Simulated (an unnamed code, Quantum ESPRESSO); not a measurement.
# Tc (P6_3/mmc): electron–phonon coupling with Quantum ESPRESSO, part 2 of 4

Each step names its level of theory.

So far. Step 2 (Tight relaxation): The largest force is now zero by symmetry and the largest stress component 0.0011 GPa. Step 3 (Ground state with pw.x): With these potentials, mesh and smearing the cell is at -0.18 GPa. The relaxed cell has a = 2.751, c = 4.403 Å (conventional setting).

### Step 4. Phonons and couplings with ph.x: Fermi–Dirac smearing of 0.1 eV

Level of this step: DFT PBE, scalar-relativistic, plane waves, GBRV ultrasoft pseudopotentials (Quantum ESPRESSO).

ph.x gives each mode's frequency and linewidth; λ of a mode follows from Gaussian double-delta sums over the k mesh, here at four widths.

ph.in reads:

```
phonons and couplings
&inputph
   prefix = 'x'
   outdir = './tmp'
   tr2_ph = 1.0d-15
   fildyn = 'x.dyn'
   fildvscf = 'dvscf'
   ldisp = .true.
   nq1 = 3
   nq2 = 3
   nq3 = 2
   electron_phonon = 'simple'
   el_ph_ngauss = 0
   el_ph_sigma = 0.00734986
   el_ph_nsigma = 4
   alpha_mix(1) = 0.5
   amass(1) = 97.9072
/
```

The run is started by

```bash
OMP_NUM_THREADS=1 mpirun -n 4 ph.x -nk 4 -in ph.in > ph.x.log
```

The log of the run:

```text
[banner, memory and clock lines left out]
Program PHONON v.7.5

     ./tmp/x.save/

     IMPORTANT: XC functional enforced from input :
     Exchange-correlation= PBE
                           (   1   4   3   4   0   0   0)
     Any further DFT definition will be discarded
     Please, verify this is what you really want

     G-vector sticks info

     Check: negative core charge=   -0.000053

     negative rho (up, down):  2.643E-01 0.000E+00
     Reading collected, re-writing distributed wavefunctions in ./tmp/

     Dynamical matrices for ( 3, 3, 2)  uniform grid of q-points
     (   6 q-points):
       N         xq(1)         xq(2)         xq(3)
       1   0.000000000   0.000000000   0.000000000
       2   0.000000000   0.000000000  -0.312400889
       3   0.000000000   0.384900179   0.000000000
       4   0.000000000   0.384900179  -0.312400889
       5   0.333333333   0.577350269   0.000000000
       6   0.333333333   0.577350269  -0.312400889

     Number and degeneracy of irreps per q-point
       N         xq(1)         xq(2)         xq(3)   N irreps
       1   0.000000000   0.000000000   0.000000000       4
        1   2   1   2
       2   0.000000000   0.000000000  -0.312400889       2
        2   4
       3   0.000000000   0.384900179   0.000000000       6
     No degeneracy
       4   0.000000000   0.384900179  -0.312400889       6
     No degeneracy
       5   0.333333333   0.577350269   0.000000000       4
        1   1   2   2
       6   0.333333333   0.577350269  -0.312400889       3
        2   2   2

     Saving dvscf to file. Distribute only q points, not irreducible representations.

     Calculation of q =    0.0000000   0.0000000   0.0000000

     phonons and couplings

     bravais-lattice index     =            4
     lattice parameter (alat)  =       5.1990  a.u.
     unit-cell volume          =     194.7764 (a.u.)^3
     number of atoms/cell      =            2
     number of atomic types    =            1
     kinetic-energy cut-off    =      45.0000  Ry
     charge density cut-off    =     360.0000  Ry
     convergence threshold     =      1.0E-15
     beta                      =       0.5000
     number of iterations used =            4
     Exchange-correlation= PBE
                           (   1   4   3   4   0   0   0)

     celldm(1)=    5.19895  celldm(2)=    0.00000  celldm(3)=    1.60051
     celldm(4)=    0.00000  celldm(5)=    0.00000  celldm(6)=    0.00000

     crystal axes: (cart. coord. in units of alat)
               a(1) = (  1.0000  0.0000  0.0000 )
               a(2) = ( -0.5000  0.8660  0.0000 )
               a(3) = (  0.0000  0.0000  1.6005 )

     reciprocal axes: (cart. coord. in units 2 pi/alat)
               b(1) = (  1.0000  0.5774 -0.0000 )
               b(2) = (  0.0000  1.1547  0.0000 )
               b(3) = (  0.0000 -0.0000  0.6248 )

     Atoms inside the unit cell:

     Cartesian axes

     site n.  atom      mass           positions (alat units)
        1  Tc     97.9072   tau(    1) = (   -0.00000    0.57735    0.40013  )
        2  Tc     97.9072   tau(    2) = (    0.50000    0.28868    1.20038  )

     Computing dynamical matrix for
                    q = (   0.0000000   0.0000000   0.0000000 )

     25 Sym.Ops. (with q -> -q+G )

     G cutoff =  246.4761  (  22491 G-vectors)     FFT grid: ( 32, 32, 54)
     G cutoff =  123.2380  (   7943 G-vectors)  smooth grid: ( 24, 24, 36)

     number of k points=    76  Fermi-Dirac smearing, width (Ry)=  0.0073

     PseudoPot. # 1 for Tc read from file:
     ./pseudo/Tc.upf
     Pseudo is Ultrasoft + core correction, Zval = 15.0
     Using radial grid of  965 points,  6 beta functions with:
                l(1) =   0
                l(2) =   0
                l(3) =   1
                l(4) =   1
                l(5) =   2
                l(6) =   2
     Q(r) pseudized with  8 coefficients,  rinner =    1.300   1.300   1.300
                                                       1.300   1.300

     Mode symmetry, D_6h(6/mmm) point group:

     Atomic displacements:
     There are    4 irreducible representations

     Representation     1      1 modes -  To be done

     Representation     2      2 modes -  To be done

     Representation     3      1 modes -  To be done

     Representation     4      2 modes -  To be done

     Alpha used in Ewald sum =   2.8000

     negative rho (up, down):  2.643E-01 0.000E+00

     Representation #   1 mode #   1

     Self-consistent Calculation

     Pert. #  1: Fermi energy shift (Ry) =    -5.7824E-19     0.0000E+00

      thresh= 1.000E-02 alpha_mix =  0.500 |ddv_scf|^2 =  7.938E-04

     Pert. #  1: Fermi energy shift (Ry) =     5.7824E-19     0.0000E+00

      thresh= 2.817E-03 alpha_mix =  0.500 |ddv_scf|^2 =  4.594E-04

     Pert. #  1: Fermi energy shift (Ry) =     9.0350E-21     0.0000E+00

      thresh= 2.143E-03 alpha_mix =  0.500 |ddv_scf|^2 =  1.227E-07

     Pert. #  1: Fermi energy shift (Ry) =     1.8070E-20     0.0000E+00

      thresh= 3.503E-05 alpha_mix =  0.500 |ddv_scf|^2 =  3.895E-09

     Pert. #  1: Fermi energy shift (Ry) =    -3.6140E-20     0.0000E+00

      thresh= 6.241E-06 alpha_mix =  0.500 |ddv_scf|^2 =  8.034E-11

     Pert. #  1: Fermi energy shift (Ry) =     0.0000E+00     0.0000E+00

      thresh= 8.963E-07 alpha_mix =  0.500 |ddv_scf|^2 =  1.036E-12

     Pert. #  1: Fermi energy shift (Ry) =    -3.6140E-20     0.0000E+00

      thresh= 1.018E-07 alpha_mix =  0.500 |ddv_scf|^2 =  1.209E-14

     Pert. #  1: Fermi energy shift (Ry) =     0.0000E+00     0.0000E+00

      thresh= 1.099E-08 alpha_mix =  0.500 |ddv_scf|^2 =  1.800E-15

     Pert. #  1: Fermi energy shift (Ry) =     0.0000E+00     0.0000E+00

      thresh= 4.243E-09 alpha_mix =  0.500 |ddv_scf|^2 =  4.235E-16

     End of self-consistent calculation

     Convergence has been achieved

     Representation #   2 modes #   2   3

     Self-consistent Calculation

     Pert. #  1: Fermi energy shift (Ry) =    -2.8912E-19    -5.5006E-42
     Pert. #  2: Fermi energy shift (Ry) =     7.5894E-19     1.9132E-42

      thresh= 1.000E-02 alpha_mix =  0.500 |ddv_scf|^2 =  4.613E-06

     Pert. #  1: Fermi energy shift (Ry) =     1.4456E-19     4.7831E-43
     Pert. #  2: Fermi energy shift (Ry) =     3.6140E-20     5.9789E-43

      thresh= 2.148E-04 alpha_mix =  0.500 |ddv_scf|^2 =  1.457E-07

     Pert. #  1: Fermi energy shift (Ry) =     6.5052E-19     1.4349E-42
     Pert. #  2: Fermi energy shift (Ry) =     2.8912E-19    -5.9789E-43

      thresh= 3.817E-05 alpha_mix =  0.500 |ddv_scf|^2 =  5.943E-09

     Pert. #  1: Fermi energy shift (Ry) =     7.2280E-19    -8.9683E-43
[...]
number of electrons       =        30.00
     number of Kohn-Sham states=           25
     kinetic-energy cutoff     =      45.0000  Ry
     charge density cutoff     =     360.0000  Ry
     Exchange-correlation= PBE
                           (   1   4   3   4   0   0   0)

     celldm(1)=   5.198955  celldm(2)=   0.000000  celldm(3)=   1.600508
     celldm(4)=   0.000000  celldm(5)=   0.000000  celldm(6)=   0.000000

     crystal axes: (cart. coord. in units of alat)
               a(1) = (   1.000000   0.000000   0.000000 )
               a(2) = (  -0.500000   0.866025   0.000000 )
               a(3) = (   0.000000   0.000000   1.600508 )

     reciprocal axes: (cart. coord. in units 2 pi/alat)
               b(1) = (  1.000000  0.577350 -0.000000 )
               b(2) = (  0.000000  1.154701  0.000000 )
               b(3) = (  0.000000 -0.000000  0.624802 )

     PseudoPot. # 1 for Tc read from file:
     ./pseudo/Tc.upf
     Pseudo is Ultrasoft + core correction, Zval = 15.0
     Using radial grid of  965 points,  6 beta functions with:
[...]
l(5) =   2
                l(6) =   2
     Q(r) pseudized with  8 coefficients,  rinner =    1.300   1.300   1.300
                                                       1.300   1.300

     atomic species   valence    mass     pseudopotential
     Tc               15.00    97.90720     Tc( 1.00)

     24 Sym. Ops., with inversion, found

   Cartesian axes

     site n.     atom                  positions (alat units)
         1        Tc     tau(   1) = (  -0.0000000   0.5773503   0.4001269  )
         2        Tc     tau(   2) = (   0.5000000   0.2886751   1.2003807  )

     number of k points=   248  Fermi-Dirac smearing, width (Ry)=  0.0073

     Number of k-points >= 100: set verbosity='high' to print them.

     Dense  grid:    22491 G-vectors     FFT dimensions: (  32,  32,  54)

     Smooth grid:     7943 G-vectors     FFT dimensions: (  24,  24,  36)

     Check: negative core charge=   -0.000053

     The potential is recalculated from file :
     ./tmp/_ph0/x.q_6/x.save/charge-density

     negative rho (up, down):  2.643E-01 0.000E+00
     Starting wfcs are   26 atomic wfcs

     Band Structure Calculation
     Davidson diagonalization with overlap

     ethr =  3.33E-11,  avg # of iterations = 14.3

     End of band structure calculation

     Number of k-points >= 100: set verbosity='high' to print the bands.

     the Fermi energy is    22.4604 ev

     Writing config to output data dir ./tmp/_ph0/x.q_6/x.save/ :
     XML data file

     phonons and couplings

     bravais-lattice index     =            4
     lattice parameter (alat)  =       5.1990  a.u.
     unit-cell volume          =     194.7764 (a.u.)^3
     number of atoms/cell      =            2
     number of atomic types    =            1
     kinetic-energy cut-off    =      45.0000  Ry
     charge density cut-off    =     360.0000  Ry
     convergence threshold     =      1.0E-15
     beta                      =       0.5000
     number of iterations used =            4
     Exchange-correlation= PBE
                           (   1   4   3   4   0   0   0)

     celldm(1)=    5.19895  celldm(2)=    0.00000  celldm(3)=    1.60051
     celldm(4)=    0.00000  celldm(5)=    0.00000  celldm(6)=    0.00000

     crystal axes: (cart. coord. in units of alat)
               a(1) = (  1.0000  0.0000  0.0000 )
               a(2) = ( -0.5000  0.8660  0.0000 )
               a(3) = (  0.0000  0.0000  1.6005 )

     reciprocal axes: (cart. coord. in units 2 pi/alat)
               b(1) = (  1.0000  0.5774 -0.0000 )
               b(2) = (  0.0000  1.1547  0.0000 )
               b(3) = (  0.0000 -0.0000  0.6248 )

     Atoms inside the unit cell:

     Cartesian axes

     site n.  atom      mass           positions (alat units)
        1  Tc     97.9072   tau(    1) = (   -0.00000    0.57735    0.40013  )
        2  Tc     97.9072   tau(    2) = (    0.50000    0.28868    1.20038  )

     Computing dynamical matrix for
                    q = (   0.3333333   0.5773503  -0.3124009 )

     12 Sym.Ops. (no q -> -q+G )

     G cutoff =  246.4761  (  22491 G-vectors)     FFT grid: ( 32, 32, 54)
     G cutoff =  123.2380  (   7943 G-vectors)  smooth grid: ( 24, 24, 36)

     number of k points=   248  Fermi-Dirac smearing, width (Ry)=  0.0073

     PseudoPot. # 1 for Tc read from file:
     ./pseudo/Tc.upf
     Pseudo is Ultrasoft + core correction, Zval = 15.0
     Using radial grid of  965 points,  6 beta functions with:
                l(1) =   0
                l(2) =   0
                l(3) =   1
                l(4) =   1
                l(5) =   2
                l(6) =   2
     Q(r) pseudized with  8 coefficients,  rinner =    1.300   1.300   1.300
                                                       1.300   1.300

     Atomic displacements:
     There are    3 irreducible representations

     Representation     1      2 modes -  To be done

     Representation     2      2 modes -  To be done

     Representation     3      2 modes -  To be done

     Alpha used in Ewald sum =   2.8000

     negative rho (up, down):  2.643E-01 0.000E+00

     Representation #   1 modes #   1   2

     Self-consistent Calculation

[...]
End of self-consistent calculation

     Convergence has been achieved

     Representation #   2 modes #   3   4

     Self-consistent Calculation

[...]
End of self-consistent calculation

     Convergence has been achieved

     Representation #   3 modes #   5   6

     Self-consistent Calculation

      thresh= 1.000E-02 alpha_mix =  0.500 |ddv_scf|^2 =  4.599E-05

      thresh= 6.782E-04 alpha_mix =  0.500 |ddv_scf|^2 =  6.972E-06

      thresh= 2.640E-04 alpha_mix =  0.500 |ddv_scf|^2 =  2.292E-08

      thresh= 1.514E-05 alpha_mix =  0.500 |ddv_scf|^2 =  1.596E-09

      thresh= 3.996E-06 alpha_mix =  0.500 |ddv_scf|^2 =  1.130E-11

      thresh= 3.361E-07 alpha_mix =  0.500 |ddv_scf|^2 =  5.850E-13

      thresh= 7.649E-08 alpha_mix =  0.500 |ddv_scf|^2 =  2.428E-14

      thresh= 1.558E-08 alpha_mix =  0.500 |ddv_scf|^2 =  9.437E-16

     End of self-consistent calculation

     Convergence has been achieved

     Number of q in the star =    2
     List of q in the star:
          1   0.333333333   0.577350269  -0.312400889
          2  -0.333333333  -0.577350269   0.312400889

     Diagonalizing the dynamical matrix

     q = (    0.333333333   0.577350269  -0.312400889 )

 **************************************************************************
     freq (    1) =       1.807122 [THz] =      60.279114 [cm-1]
     freq (    2) =       1.807122 [THz] =      60.279114 [cm-1]
     freq (    3) =       5.660055 [THz] =     188.799119 [cm-1]
     freq (    4) =       5.660055 [THz] =     188.799119 [cm-1]
     freq (    5) =       6.533135 [THz] =     217.921912 [cm-1]
     freq (    6) =       6.533135 [THz] =     217.921912 [cm-1]
 **************************************************************************

     Gaussian Broadening:   0.007 Ry, ngauss=   0
     DOS = 13.167049 states/spin/Ry/Unit Cell at Ef= 22.451867 eV
     double delta at Ef =259.164477
[...]
Gaussian Broadening:   0.015 Ry, ngauss=   0
     DOS = 14.434336 states/spin/Ry/Unit Cell at Ef= 22.455820 eV
     double delta at Ef =420.420287
[...]
Gaussian Broadening:   0.022 Ry, ngauss=   0
     DOS = 14.862098 states/spin/Ry/Unit Cell at Ef= 22.464310 eV
     double delta at Ef =459.023503
[...]
lambda(    5)=  0.1050   gamma=   63.60 GHz
     lambda(    6)=  0.1050   gamma=   63.60 GHz

     Gaussian Broadening:   0.029 Ry, ngauss=   0
     DOS = 14.751939 states/spin/Ry/Unit Cell at Ef= 22.476163 eV
     double delta at Ef =446.772460
     lambda(    1)=  1.6633   gamma=   76.52 GHz
     lambda(    2)=  1.6633   gamma=   76.52 GHz
     lambda(    3)=  0.1565   gamma=   70.61 GHz
     lambda(    4)=  0.1565   gamma=   70.61 GHz
     lambda(    5)=  0.0963   gamma=   57.92 GHz
     lambda(    6)=  0.0963   gamma=   57.92 GHz
```

This step gave:

| Item | Value |
| --- | --- |
| highest frequency, solved or plainly interpolated | 221.2 cm⁻¹ |
| omega log against width | 17.51, 14.92, 14.47, 14.42 meV, at widths 0.1 to 0.4 eV |

As ph.x prints them, no sum rule imposed; at the zone centre the sum is no linewidth. Double-delta sums:

```tsv
q1	q2	q3	star	mode	omega (meV)	lambda_q, sigma 0.1 eV	lambda_q, sigma 0.2 eV	lambda_q, sigma 0.3 eV	lambda_q, sigma 0.4 eV	half width at sigma 0.2 (meV)
0	0	0	1	1	-0.6323	0	0	0	0	4.14e-5
0	0	0	1	2	0.4568	0	0	0	0	4.14e-5
0	0	0	1	3	0.4568	0	0	0	0	4.14e-5
0	0	0	1	4	11.05	9.057	4.002	2.666	2.038	1.628
0	0	0	1	5	16.78	0.8928	0.4672	0.3908	0.337	0.4382
0	0	0	1	6	16.78	0.8928	0.4672	0.3908	0.337	0.4382
0	0	-0.5	1	1	12.03	0.0233	0.0817	0.1067	0.1207	0.03937
0	0	-0.5	1	2	12.03	0.0233	0.0817	0.1067	0.1207	0.03937
0	0	-0.5	1	3	12.03	0.0233	0.0817	0.1067	0.1207	0.03937
0	0	-0.5	1	4	12.03	0.0233	0.0817	0.1067	0.1207	0.03937
0	0	-0.5	1	5	25.25	0.0177	0.0241	0.029	0.0329	0.05112
0	0	-0.5	1	6	25.25	0.0177	0.0241	0.029	0.0329	0.05112
0	0.3333	0	6	1	13.72	0.5832	0.442	0.3732	0.3253	0.2773
0	0.3333	0	6	2	14.8	0.0977	0.0964	0.1061	0.1138	0.07039
0	0.3333	0	6	3	17.35	0.5064	0.2556	0.243	0.2295	0.2566
0	0.3333	0	6	4	21.63	0.3962	0.3035	0.2656	0.2348	0.4732
0	0.3333	0	6	5	24.46	0.4172	0.2365	0.1954	0.1687	0.4714
0	0.3333	0	6	6	25.83	0.2497	0.1804	0.1468	0.1268	0.4011
0	0.3333	-0.5	6	1	17.37	0.067	0.1054	0.1353	0.1443	0.106
0	0.3333	-0.5	6	2	17.37	0.067	0.1054	0.1353	0.1443	0.106
0	0.3333	-0.5	6	3	17.53	0.0702	0.1014	0.1211	0.1299	0.1039
0	0.3333	-0.5	6	4	17.53	0.0702	0.1014	0.1211	0.1299	0.1039
0	0.3333	-0.5	6	5	26.15	0.109	0.0936	0.1085	0.1131	0.2132
0	0.3333	-0.5	6	6	26.15	0.109	0.0936	0.1085	0.1131	0.2132
0.3333	0.3333	0	2	1	20.41	0.2488	0.1655	0.1693	0.1827	0.2299
0.3333	0.3333	0	2	2	22.3	0.1874	0.1441	0.1365	0.1283	0.2389
0.3333	0.3333	0	2	3	22.3	0.1874	0.1441	0.1365	0.1283	0.2389
0.3333	0.3333	0	2	4	22.82	0.2095	0.1645	0.1726	0.1708	0.2856
0.3333	0.3333	0	2	5	27.43	0.0362	0.0569	0.0747	0.0806	0.1428
0.3333	0.3333	0	2	6	27.43	0.0362	0.0569	0.0747	0.0806	0.1428
0.3333	0.3333	-0.5	2	1	7.474	0.6137	1.482	1.701	1.663	0.2758
0.3333	0.3333	-0.5	2	2	7.474	0.6137	1.482	1.701	1.663	0.2758
0.3333	0.3333	-0.5	2	3	23.41	0.0656	0.1442	0.1579	0.1565	0.2634
0.3333	0.3333	-0.5	2	4	23.41	0.0656	0.1442	0.1579	0.1565	0.2634
0.3333	0.3333	-0.5	2	5	27.02	0.078	0.1139	0.105	0.0963	0.2772
0.3333	0.3333	-0.5	2	6	27.02	0.078	0.1139	0.105	0.0963	0.2772
```

Mean over the q mesh without its centre; few wavevectors enter, so none of the widths can be taken as converged. Table of coupling constant λ, lambda by Gaussian width:

```tsv
Gaussian width (eV)	coupling constant λ, lambda
0.100	1.26
0.200	1.26
0.300	1.31
0.400	1.27
```

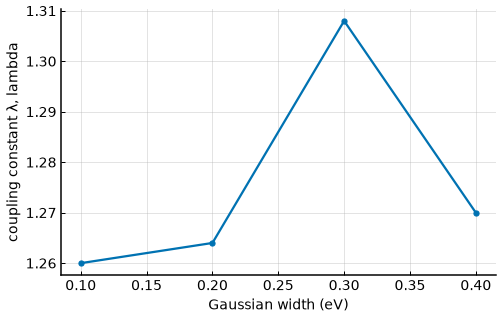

Coupling constant λ, lambda against Gaussian width.

λ runs from 1.26 at 0.1 eV to 1.27 at 0.4 eV.

(Part 2 of 4 ends here.)

[Logs are printed without paths, hosts, clocks, repeated set-up lines and the standing remarks that a program may print on its own settings, such as how far it seeks lower states.]

[Hosts, paths, dates, database ids (printed as entryN), source tags and the programs' standing remarks are cut or masked in the printed files.]
